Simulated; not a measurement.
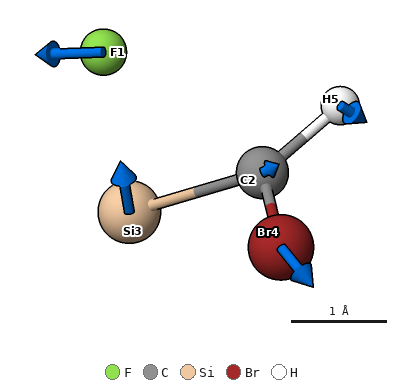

A relaxation of CHBrFSi (charge +1). The starting structure is drawn; blue arrows show the displacements, at their true length. The two geometries are superimposed by the best rigid fit.

Style: ball-and-stick. Shown at a tilt.



All numbers below come from RKS PBE-D4/def2-SVP. Settings: force threshold 0.03 eV/Å; at most 250 steps.

**What happened in the run?**

The energy falls by 247.1 kcal/mol in 13 accepted moves (14 points after the start). Largest force component: 53 eV/Å at the start, 0.03 eV/Å at the end. The line search rejected the trial step at point 11 of the run, counted from 0. The largest move after the best rigid fit is that of F1, 0.87 Å. Largest moves by element: F 0.87 Å, Si 0.66 Å, Br 0.61 Å, H 0.40 Å, C 0.22 Å. Near-neighbour distances that change, for instance: F1–Si3 2.327 → 1.616 Å, C2–Br4 1.304 → 1.806 Å, Si3–Br4 2.803 → 3.274 Å, Br4–H5 2.000 → 2.459 Å. New bonds form: F1–Si3 (2.33 → 1.62 Å). Among the angles between lasting bonds that change: Si3–C2–H5 126.3° → 120.0°, Si3–C2–Br4 119.3° → 121.3°. Cost: 23 s on 2 threads of Intel Xeon Platinum 8259CL @ 2.50GHz, with other jobs on the host.
